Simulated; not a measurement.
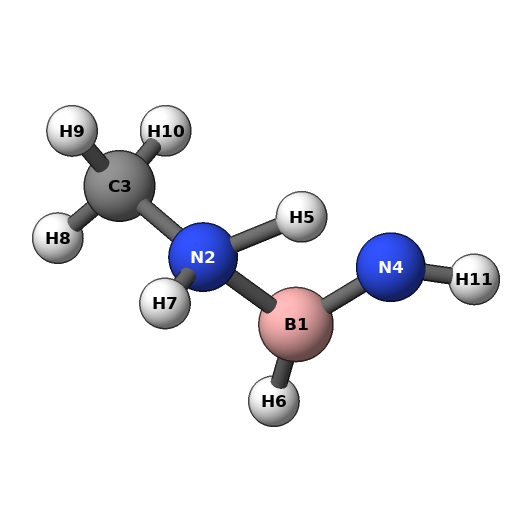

The questions are on Mulliken charges. Computed geometry: PBE0-D4/def2-TZVP saddle-point search. Properties computed with RKS PBE0-D4/def2-TZVP.

List the Mulliken charges.

| atom | value (e) |
| --- | --- |
| B1 | −0.02 |
| N2 | −0.35 |
| C3 | −0.28 |
| N4 | −0.49 |
| H5 | 0.30 |
| H6 | −0.01 |
| H7 | 0.23 |
| H8 | 0.13 |
| H9 | 0.14 |
| H10 | 0.14 |
| H11 | 0.21 |

Mulliken values depend strongly on the basis set and can even reverse the polarity of a bond.

The PBE0-D4/def2-TZVP vibrational analysis behind this (11 atoms in its input) took 78 s on 4 threads of Arm Neoverse V1. The host was shared, and the program was a development build.
